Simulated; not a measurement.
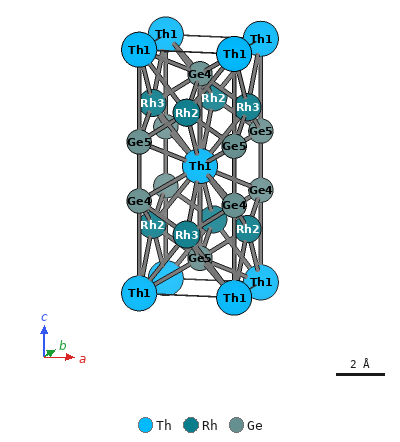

Fig. 1: The input geometry (ball-and-stick view of the cell 2 times as large as that of the calculation, set on its symmetry axes, seen slightly off an axis; atoms are numbered from 1 in the order of the input).

Geometry relaxation, with input and output: ThGe2Rh2

The run: geometry relaxation of ThGe2Rh2 (I4/mmm, 5 atoms in the cell). Method and program: DFT PBEsol, scalar-relativistic, plane waves, PAW, no spin polarisation.

It belongs to a series of runs on one base structure; here: volume 17.743 Å³/atom. Figures and captions count atoms from 1; the log counts them from 0 in places.

Input
```yaml
crystal:
  lattice:
    - [-2.0699698818, 2.0699698818, 5.1761309232]
    - [2.0699698818, -2.0699698818, 5.1761309232]
    - [2.0699698818, 2.0699698818, -5.1761309232]
  atoms:
    - { symbol: Th, position: [0.0, 0.0, 0.0] }
    - { symbol: Rh, position: [0.75, 0.25, 0.5] }
    - { symbol: Rh, position: [0.25, 0.75, 0.5] }
    - { symbol: Ge, position: [0.3786664233, 0.3786664233, 0.0] }
    - { symbol: Ge, position: [0.6213335767, 0.6213335767, 0.0] }
basis:
  ecutwfc: 420
  ecutrho_ratio: 4
kpoints:
  mp_grid: { grid: [8, 8, 8] }
hamiltonian:
  xc: pbesol
scf:
  occupations: { method: gaussian, width: 0.05 }
output:
  forces: true
  stress: true
  eigenvalues: true
relax:
  f_tol: 0.01
  max_steps: 40
  cell: { stress_tol: 0.1, fix: [volume] }
```

Launch command:
```bash
dft run input.yaml --threads 8 --pin off --max-ram 12288MiB --backend cpu --events-out ev --progress --plain --runs-dir out
```

Output
```
basis.fft_grid_basis auto: the FFT boxes are laid along the combinations [[1, 0, 1], [0, 1, 1], [0, 0, 1]] of the cell's own vectors, 4.140, 4.140 and 5.947 Å long. The dense box has 30×30×40 points. Along the cell's own vectors, as sized, it would have 40×40×40, 1.78 times as many. Of the 16 symmetry operations that the crystal satisfies within crystal.symmetry.tolerance (time reversal apart; of a slab, those that keep its plane) the dense box along the cell's own vectors carries 16, and the one as laid loses 12 of those. basis.fft_grid_basis: typed keeps the cell's own vectors: state it where this run's energies or levels are differenced outside the engine with another run's, or held beside a run that keeps those vectors.
Engine: dft, aarch64-unknown-linux-gnu
Pseudopotentials: kind: paw
Pseudopotential: Th, paw, valence charge 12, recommended cutoff 420 eV (normal), Th.paw
Pseudopotential: Rh, paw, valence charge 17, recommended cutoff 420 eV (normal), Rh.paw
Pseudopotential: Ge, paw, valence charge 14, recommended cutoff 420 eV (normal), Ge.paw
Functional definition: PBEsol
  exchange = pbesol_x
  correlation = pbesol_c
Crystal: 5 atoms, lattice volume = 88.714 Å³
Basis set: ecut = 420 eV, 1693 PW (Γ), FFT grids on a1+a3, a2+a3, a3, exchange–correlation on 60×60×80 points (8 copies of the dense FFT grid, shifted against one another)
Bands: 45, of which v1, the nominal top of the filled ones, is band 37 counted from 1 (36 counted from 0)
Symmetry: 16 space group operations
Space group: I4/mmm (ITA 139), of the structure as read, at distance tolerance 4.5e-5 Å
k-points: 59 of 512
Non-local potential: Th, projectors of the file, l = 0: 3, l = 1: 2, l = 2: 2, l = 3: 3
Non-local potential: Rh, projectors of the file, l = 0: 3, l = 1: 2, l = 2: 2, l = 3: 1
Non-local potential: Ge, projectors of the file, l = 0: 2, l = 1: 2, l = 2: 3, l = 3: 1
PAW form: soft (Blöchl's): semilocal exchange-correlation on the pseudo side does not see the compensation charge
PAW frozen core: Th, regenerated for the run's functional, and the local potential with it (the file was generated under x = pbe(κ = 0.804, μ = 0.2195149727645171), c = pbe(β = 0.06672455060314922))
PAW frozen core: Rh, regenerated for the run's functional, and the local potential with it (the file was generated under x = pbe(κ = 0.804, μ = 0.2195149727645171), c = pbe(β = 0.06672455060314922))
PAW frozen core: Ge, regenerated for the run's functional, and the local potential with it (the file was generated under x = pbe(κ = 0.804, μ = 0.2195149727645171), c = pbe(β = 0.06672455060314922))
PAW one-centre angular grid: Th, 590 points (default); XC on 64 Gauss nodes
PAW one-centre angular grid: Rh, 590 points (default); XC on 64 Gauss nodes
PAW one-centre angular grid: Ge, 590 points (default); XC on 64 Gauss nodes
Initial density: superposition of atomic densities (neutral atoms: chi_scale 0, normalization atom), corrected by the library's trained network
Initial wavefunctions: pseudopotential atomic-orbital guess
Functional: x = pbesol(κ = 0.804, μ = 0.12345679012345678), c = pbesol(β = 0.046)
SCF iter   1: F=—  HF=-34245.141334 eV  |F-HF|=—  |Δ(HF+E_count)|=         —  Δρ=7.05e-3  dr2=5.77e-2  ethr=1.77e-3  ⟨swp⟩=5.3  Hψ=8531  notcnv=0  defer=1
preconditioner: auto → Kerker (q_TF=auto, 2.647 Å⁻¹)  [metal: Δε(μ)=0.016 eV  Ē_g=14.396 eV  σ=0.050 eV  W_gap=0.18  n_scr=32 (ndim 8)  ℏωp=29.5 eV  f_vac=0.000  D(μ)=3.11/eV (n_scr^D=32)]
SCF iter   2: F=—  HF=-34245.135703 eV  |F-HF|=—  |Δ(HF+E_count)|=   5.63e-3  Δρ=2.56e-3  dr2=7.51e-3  ethr=7.80e-5  ⟨swp⟩=2.8  Hψ=4033  notcnv=0  defer=17
SCF iter   3: F=—  HF=-34245.134784 eV  |F-HF|=—  |Δ(HF+E_count)|=   9.19e-4  Δρ=8.05e-4  dr2=4.52e-4  ethr=1.02e-5  ⟨swp⟩=2.0  Hψ=3129  notcnv=0  defer=17
SCF iter   4: F=—  HF=-34245.134719 eV  |F-HF|=—  |Δ(HF+E_count)|=   6.49e-5  Δρ=2.77e-4  dr2=1.19e-4  ethr=6.11e-7  ⟨swp⟩=2.0  Hψ=3753  notcnv=0  defer=17
SCF iter   5: F=—  HF=-34245.134679 eV  |F-HF|=—  |Δ(HF+E_count)|=   3.94e-5  Δρ=1.09e-4  dr2=1.78e-5  ethr=1.61e-7  ⟨swp⟩=2.0  Hψ=4143  notcnv=0  defer=17
SCF iter   6: F=—  HF=-34245.134701 eV  |F-HF|=—  |Δ(HF+E_count)|=   2.14e-5  Δρ=2.64e-5  dr2=6.71e-7  ethr=2.40e-8  ⟨swp⟩=2.0  Hψ=3313  notcnv=0  defer=17
SCF iter   7: F=-34245.134701 eV  HF=-34245.134701 eV  |F-HF|=7.52e-9  |Δ(HF+E_count)|=   1.54e-7  Δρ=4.88e-6  dr2=2.19e-8  ethr=1.35e-10  ⟨swp⟩=9.3  Hψ=11416  notcnv=0
SCF 1 converged in 7 iterations: F = -34245.134701 eV  dr2 = 2.19e-8
  greatest PAW one-centre occupation: 1.000 electrons in one spin orbital (limit 2), on the Rh atom at site 2 (counted from 0), in its partial waves of l = 0
relax step   1: F+E_penalty+E_count = -34245.13470068 eV  Δ(F+E_penalty+E_count) = +0.000e0 eV  max|allowed force component| = 2.394e-2 eV/Å  Δτ_max = 0.0000 Å  P = -0.270 GPa  Ω = 88.714 Å³  fix = [volume]  reactions: volume -0.270 GPa  (7 SCF iters, dr2 threshold 1.00e-7 eV, accepted)
Initial density: handed on by an earlier stage of this run
Initial wavefunctions: those handed on with the density
iter 1 solved again at ethr=1.87e-8 eV; its pass at ethr=3.10e-3 eV (dr2=1.39e-5 eV) is discarded
SCF iter   1: F=—  HF=-34245.134711 eV  |F-HF|=—  |Δ(HF+E_count)|=         —  Δρ=1.31e-4  dr2=1.28e-5  ethr=1.87e-8  ⟨swp⟩=2.0  Hψ=11337  notcnv=0
preconditioner: auto → Kerker (q_TF=auto, 2.647 Å⁻¹)  [metal: Δε(μ)=0.006 eV  Ē_g=14.442 eV  σ=0.050 eV  W_gap=0.07  n_scr=32 (ndim 8)  ℏωp=29.5 eV  f_vac=0.000  D(μ)=3.24/eV (n_scr^D=32)]
SCF iter   2: F=—  HF=-34245.134730 eV  |F-HF|=—  |Δ(HF+E_count)|=   1.92e-5  Δρ=6.47e-5  dr2=3.69e-6  ethr=1.72e-8  ⟨swp⟩=1.0  Hψ=2655  notcnv=0
SCF iter   3: F=—  HF=-34245.134729 eV  |F-HF|=—  |Δ(HF+E_count)|=   6.00e-7  Δρ=1.04e-5  dr2=3.03e-7  ethr=4.98e-9  ⟨swp⟩=2.1  Hψ=3109  notcnv=0
iter 4 did not close the SCF: its close was put off for the readings that it lacked (scf_convergence_deferred on its scf_iter line)
SCF iter   4: F=-34245.134729 eV  HF=-34245.134729 eV  |F-HF|=2.17e-8  |Δ(HF+E_count)|=   6.63e-8  Δρ=4.54e-6  dr2=2.27e-8  ethr=4.10e-10  ⟨swp⟩=2.0  Hψ=4290  notcnv=0
iter 5 did not close the SCF: its close was put off for the readings that it lacked (scf_convergence_deferred on its scf_iter line)
SCF iter   5: F=-34245.134729 eV  HF=-34245.134729 eV  |F-HF|=4.13e-9  |Δ(HF+E_count)|=   6.55e-9  Δρ=1.64e-6  dr2=1.87e-9  ethr=3.07e-11  ⟨swp⟩=2.0  Hψ=4303  notcnv=0
SCF iter   6: F=-34245.134729 eV  HF=-34245.134729 eV  |F-HF|=2.11e-10  |Δ(HF+E_count)|=   1.69e-9  Δρ=5.61e-7  dr2=3.43e-10  ethr=2.53e-12  ⟨swp⟩=1.2  Hψ=7195  notcnv=0
SCF 2 converged in 6 iterations: F = -34245.134729 eV  dr2 = 3.43e-10
relax step   2: F+E_penalty+E_count = -34245.13472942 eV  Δ(F+E_penalty+E_count) = -2.874e-5 eV  max|allowed force component| = 1.464e-3 eV/Å  Δτ_max = 0.0012 Å  P = -0.241 GPa  Ω = 88.714 Å³  energy of the carried Pulay correction = +2.002e-17 eV  fix = [volume]  reactions: volume -0.241 GPa  (6 SCF iters, dr2 threshold 3.58e-8 eV, accepted)
Initial wavefunctions: pseudopotential atomic-orbital guess (no wavefunctions were taken with the density)
iter 1 solved again at ethr=2.16e-7 eV; its pass at ethr=3.10e-3 eV (dr2=1.60e-4 eV) is discarded
SCF iter   1: F=—  HF=-34245.134708 eV  |F-HF|=—  |Δ(HF+E_count)|=         —  Δρ=1.12e-6  dr2=8.01e-10  ethr=2.16e-7  ⟨swp⟩=3.6  Hψ=14790  notcnv=0
eigensolver tolerance schedule: the retry pair's looser diagonalisation over-reported the residual by 199144.78 of it (diagonalisation noise at an unbounded share of the residual, at the tolerance the schedule requests for it); recorded, not acted on — ethr = c·dr2/N_el stays at c = 1.0e-1
preconditioner: auto → Kerker (q_TF=auto, 2.647 Å⁻¹)  [metal: Δε(μ)=0.006 eV  Ē_g=14.441 eV  σ=0.050 eV  W_gap=0.07  n_scr=32 (ndim 8)  ℏωp=29.5 eV  f_vac=0.000  D(μ)=3.23/eV (n_scr^D=32)]
SCF iter   2: F=—  HF=-34245.134730 eV  |F-HF|=—  |Δ(HF+E_count)|=   2.19e-5  Δρ=6.60e-7  dr2=2.93e-10  ethr=1.08e-12  ⟨swp⟩=4.4  Hψ=8362  notcnv=0
iter 3 did not close the SCF: its close was put off for the readings that it lacked (scf_convergence_deferred on its scf_iter line)
SCF iter   3: F=-34245.134730 eV  HF=-34245.134730 eV  |F-HF|=4.37e-11  |Δ(HF+E_count)|=  7.28e-12  Δρ=3.96e-7  dr2=1.21e-10  ethr=1.00e-12  ⟨swp⟩=1.0  Hψ=2655  notcnv=0
iter 4 did not close the SCF: its close was put off for the readings that it lacked (scf_convergence_deferred on its scf_iter line)
SCF iter   4: F=-34245.134730 eV  HF=-34245.134730 eV  |F-HF|=2.91e-11  |Δ(HF+E_count)|=    0.00e0  Δρ=9.76e-8  dr2=1.36e-11  ethr=1.00e-12  ⟨swp⟩=1.0  Hψ=2655  notcnv=0
iter 5 did not close the SCF: its close was put off for the readings that it lacked (scf_convergence_deferred on its scf_iter line)
SCF iter   5: F=-34245.134730 eV  HF=-34245.134730 eV  |F-HF|=1.46e-11  |Δ(HF+E_count)|=  7.28e-12  Δρ=7.45e-8  dr2=3.66e-12  ethr=1.00e-12  ⟨swp⟩=1.0  Hψ=2655  notcnv=0
iter 6 did not close the SCF: its close was put off for the readings that it lacked (scf_convergence_deferred on its scf_iter line)
SCF iter   6: F=-34245.134730 eV  HF=-34245.134730 eV  |F-HF|=7.28e-12  |Δ(HF+E_count)|=  7.28e-12  Δρ=4.75e-8  dr2=1.15e-12  ethr=1.00e-12  ⟨swp⟩=1.0  Hψ=2655  notcnv=0
SCF iter   7: F=-34245.134730 eV  HF=-34245.134730 eV  |F-HF|=0.00e0  |Δ(HF+E_count)|=    0.00e0  Δρ=1.74e-8  dr2=2.29e-13  ethr=1.00e-12  ⟨swp⟩=2.0  Hψ=7249  notcnv=0
SCF 3 converged in 7 iterations: F = -34245.134730 eV  dr2 = 2.29e-13
relax step   3: F+E_penalty+E_count = -34245.13472978 eV  Δ(F+E_penalty+E_count) = -3.674e-7 eV  max|allowed force component| = 1.462e-3 eV/Å  Δτ_max = 0.0000 Å  P = -0.241 GPa  Ω = 88.714 Å³  fix = [volume]  reactions: volume -0.241 GPa  stress off target by 2.37e-2 GPa on what of the cell is left free  SCF on the basis re-selected at this cell (its energy is not comparable with the rows above)  (7 SCF iters)
```

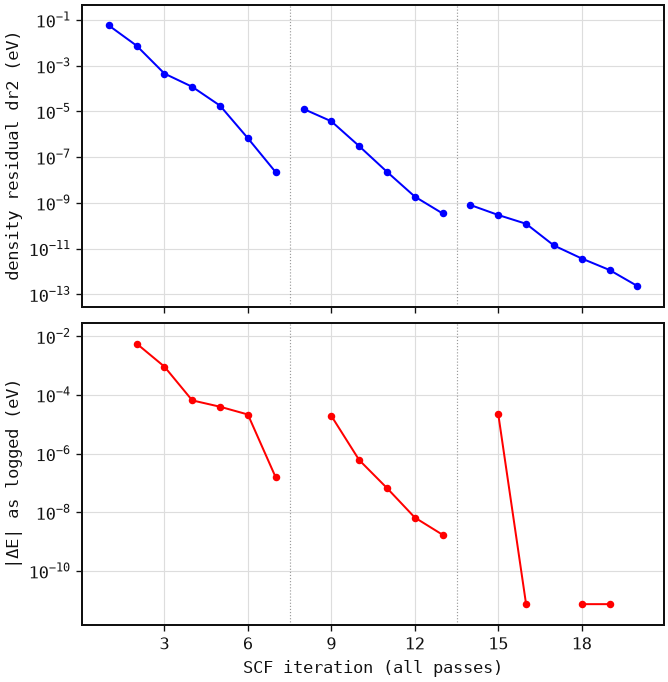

Fig. 2: Convergence of the self-consistent field: density residual dr2 and size of the energy change against the SCF iteration. The dotted lines part the SCF passes of the relaxation: geometry steps, rejected trials and re-solves on a re-selected basis. The passes take 7, 6 and 7 iterations.

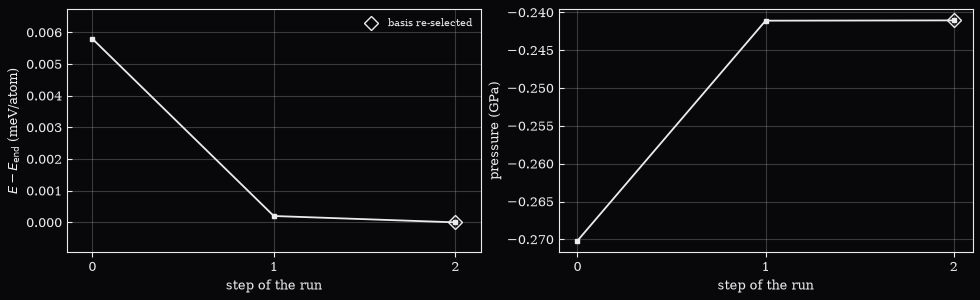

Fig. 3: Progress of the relaxation, step by step (the first geometry is step 0 here and step 1 in the log). The energy falls by next to nothing (0.0 meV per atom) in 1 geometry step. Largest force component: 0.024 eV/Å at the start, 0.0015 eV/Å at the end. The pressure goes from −0.27 to −0.24 GPa. No atom moves by more than 0.005 Å relative to the cell. The space group stays I4/mmm (No. 139). A last SCF at the same geometry on a re-selected plane-wave basis shifts the energy by next to nothing (0.0 meV per atom). (Atoms are counted from 1 in the order of the input.)

```
basis re-selected at this cell: Δ(F+E_penalty+E_count) = -3.674e-7 eV, ΔP = +0.000 GPa vs the last step (what re-selecting the basis moved, of the pressure what is left beyond the Pulay correction that the steps carried, after the strain that the cell walked since its last selection, with what the two solves' SCF thresholds leave and, on support functions, any second-order correction that the steps lacked; it is no measure of the basis error at this ecutwfc). This SCF's stress stands 2.37e-2 GPa from its target on what of the cell is left free (relax.cell.stress_tol is 1.00e-1 GPa) and its largest allowed force component is 1.46e-3 eV/Å (relax.f_tol is 1.00e-2 eV/Å): within both
SCF converged after 7 iterations
Free energy (F): -34245.134730 eV
Harris-Foulkes:  -34245.134730 eV  (|F-HF|=0.00e0)
Internal energy: -34245.130688 eV  (E = F + TS)
E sigma→0 (E₀):  -34245.132709 eV
Entropy (-TS):   -0.004042 eV (-0.808 meV/atom)
Fermi energy:    17.449921 eV
--- Per-component energies (eV) ---
  E_band       = -370.499866
  E_kinetic    = 1604.330614
  E_local      = -9055.687190  (includes V_loc(G=0)·N_el)
  E_nonlocal   = 1715.529367
  E_hartree    = 3728.910369
  E_xc         = -982.067231
  E_vxc        = -869.714476  (∫ρ·V_xc dr)
  E_paw        = -22882.825723  (= ΣΔE_a)
  E_vpaw       = -1222.781282  (= ΣTr[D̂ρ^β])
  E_aug_tail   = 0.002381  (compensation charges beyond the density's cutoff)
  E_ewald      = -8375.848875
  E_core_change = 2.525600  (= ΣΔE_core)
  E_smearing   = -0.004042  (= −TS)
  E_closure    = -0.000000  (closes the sum)
  Σ components = -34245.134730   (vs F -34245.134730, Δ=0.00e0)
--- Forces (eV/Å), atoms counted from 1 ---
  atom   1  Th    -0.00000000     0.00000000     0.00000000
  atom   2  Rh     0.00000000    -0.00000000     0.00000000
  atom   3  Rh    -0.00000000     0.00000000     0.00000000
  atom   4  Ge    -0.00000000     0.00000000    -0.00146231
  atom   5  Ge    -0.00000000     0.00000000     0.00146231
  max |Σ_I F_I| component: 1.73e-17 eV/Å
--- Stress (GPa, compression-positive) ---
       -0.252922      -0.000000       0.000000
       -0.000000      -0.252922      -0.000000
        0.000000       0.000000      -0.217327
  P = ⅓ Tr σ = -0.2411 GPa (-2.411 kbar)
--- Band table (eV; the first three rows and the last of 59) ---
  k-point 0: bands = ["-61.1288", "-61.1031", "-29.1703", "-29.1703", "-29.0392", "-29.0161", "-29.0161", "-29.0040", "-22.1361", "-7.0906", "-7.0272", "-7.0272", "-6.9532", "-6.9493", "-6.9489", "-6.9464", "-6.9464", "-6.9329", "-6.8973", "-0.1201", "0.0353", "0.0353", "5.9672", "8.9998", "11.0460", "13.0004", "13.0004", "13.0626", "14.5900", "14.9622", "14.9622", "15.1158", "15.4843", "16.1173", "16.1173", "16.1764", "16.2747", "17.3189", "18.1511", "18.1511", "19.5604", "19.5799", "19.7430", "20.0568", "20.0568"]
  k-point 1: bands = ["-61.1269", "-61.1050", "-29.1732", "-29.1457", "-29.0419", "-29.0365", "-29.0140", "-29.0065", "-22.1322", "-7.0905", "-7.0280", "-7.0274", "-6.9530", "-6.9501", "-6.9489", "-6.9471", "-6.9466", "-6.9336", "-6.8964", "-0.1058", "-0.0646", "-0.0181", "6.3285", "9.0214", "11.3679", "12.4789", "13.1951", "13.3155", "14.0903", "14.2694", "15.2311", "15.3144", "15.3964", "15.6923", "15.9581", "16.3284", "16.4365", "17.4783", "17.6152", "18.4880", "19.6043", "19.6748", "19.8133", "19.9660", "20.0106"]
  k-point 2: bands = ["-61.1224", "-61.1095", "-29.1803", "-29.1038", "-29.0862", "-29.0299", "-29.0125", "-29.0086", "-22.1228", "-7.0900", "-7.0298", "-7.0295", "-6.9524", "-6.9512", "-6.9501", "-6.9484", "-6.9450", "-6.9357", "-6.8946", "-0.2367", "-0.1446", "-0.0706", "6.9958", "9.0849", "11.5177", "12.4851", "13.0780", "13.7153", "13.7465", "13.8682", "14.8479", "14.9597", "15.2741", "15.4492", "15.5273", "16.6566", "16.7013", "17.2639", "17.8733", "19.0806", "19.6669", "19.7427", "19.7923", "19.8002", "19.8470"]
  k-point 58: bands = ["-61.1288", "-61.1031", "-29.1703", "-29.1703", "-29.0399", "-29.0161", "-29.0161", "-29.0040", "-22.1338", "-7.0906", "-7.0266", "-7.0266", "-6.9598", "-6.9472", "-6.9472", "-6.9438", "-6.9424", "-6.9384", "-6.8966", "-0.2261", "0.0446", "0.0446", "6.7841", "8.0067", "11.6005", "12.7045", "12.7045", "13.0738", "13.5664", "14.1350", "14.5369", "14.5369", "16.2707", "16.9254", "16.9254", "17.0089", "17.3188", "18.3164", "18.9138", "19.1873", "19.3222", "19.3222", "19.7140", "19.9627", "20.5695"]
--- Relaxed structure (2 steps of the walk, 2 accepted, 1 SCFs on fresh bases) ---
  F+E_penalty+E_count = -34245.13472978 eV   max|allowed force component| = 1.462e-3 eV/Å   (the final SCF, on the basis selected at the relaxed cell)
  cell:  # Å, volume = 88.7142 Å³
    - [-2.0702765076685044, 2.0702765076685044, 5.174597777168848]
    - [2.0702765076685044, -2.0702765076685044, 5.174597777168848]
    - [2.0702765076685044, 2.0702765076685044, -5.174597777168848]
  atoms:
    - { symbol: Th, position: [-5.669713217471665e-36, 4.652072383566494e-36, -1.0176408339051707e-36] }
    - { symbol: Rh, position: [0.7499999999999999, 0.25, 0.49999999999999994] }
    - { symbol: Rh, position: [0.25, 0.7499999999999999, 0.49999999999999994] }
    - { symbol: Ge, position: [0.37854586656675965, 0.37854586656675965, 5.218889344744673e-35] }
    - { symbol: Ge, position: [0.6214541334332403, 0.6214541334332403, 4.0245916890544173e-35] }
```

Trajectory as extended XYZ (Å, eV, eV/Å), 3 frames, from step=1 to step=3
```
5
Lattice="-2.0700 2.0700 5.1761 2.0700 -2.0700 5.1761 2.0700 2.0700 -5.1761" Properties=species:S:1:pos:R:3:forces:R:3 step=1 energy=-34245.13470 pressure_GPa=-0.27
Th    0.0000    0.0000    0.0000    0.0000   0.0000   0.0000
Rh    0.0000    2.0700    2.5881    0.0000   0.0000   0.0000
Rh    2.0700    0.0000    2.5881    0.0000   0.0000   0.0000
Ge    0.0000    0.0000    3.9201    0.0000   0.0000  -0.0239
Ge    0.0000    0.0000    6.4322    0.0000   0.0000   0.0239
5
Lattice="-2.0703 2.0703 5.1746 2.0703 -2.0703 5.1746 2.0703 2.0703 -5.1746" Properties=species:S:1:pos:R:3:forces:R:3 step=2 energy=-34245.13473 pressure_GPa=-0.24
Th    0.0000    0.0000    0.0000    0.0000   0.0000   0.0000
Rh    0.0000    2.0703    2.5873    0.0000   0.0000   0.0000
Rh    2.0703    0.0000    2.5873    0.0000   0.0000   0.0000
Ge    0.0000    0.0000    3.9176    0.0000   0.0000  -0.0015
Ge    0.0000    0.0000    6.4315    0.0000   0.0000   0.0015
5
Lattice="-2.0703 2.0703 5.1746 2.0703 -2.0703 5.1746 2.0703 2.0703 -5.1746" Properties=species:S:1:pos:R:3:forces:R:3 step=3 energy=-34245.13473 pressure_GPa=-0.24
Th    0.0000    0.0000    0.0000    0.0000   0.0000   0.0000
Rh    0.0000    2.0703    2.5873    0.0000   0.0000   0.0000
Rh    2.0703    0.0000    2.5873    0.0000   0.0000   0.0000
Ge    0.0000    0.0000    3.9176    0.0000   0.0000  -0.0015
Ge    0.0000    0.0000    6.4315    0.0000   0.0000   0.0015
```

Results in brief

| quantity | value |
| --- | --- |
| outcome | converged |
| space group (tolerance 0.01 Å) | I4/mmm (139) |
| electrons treated | 74 |
| free energy | −34245.1347 eV |
| Fermi energy | 17.450 eV |
| gap on the k-point mesh | none (metallic) |
| pressure | −0.24 GPa |
| final volume | 88.71 Å³ |
| largest force (length of the vector) at the end | 0.001 eV/Å |
| final cell | a = 5.945 Å, b = 5.945 Å, c = 5.945 Å, α = 139.24°, β = 139.24°, γ = 59.00° |
| hardware | 8 threads of an Arm (aarch64) CPU, shared host |
| wall time | 6.4 s (CPU time 46 s) |
| peak memory | 0.66 GiB |

Spin–orbit coupling is left out, which matters for Th.
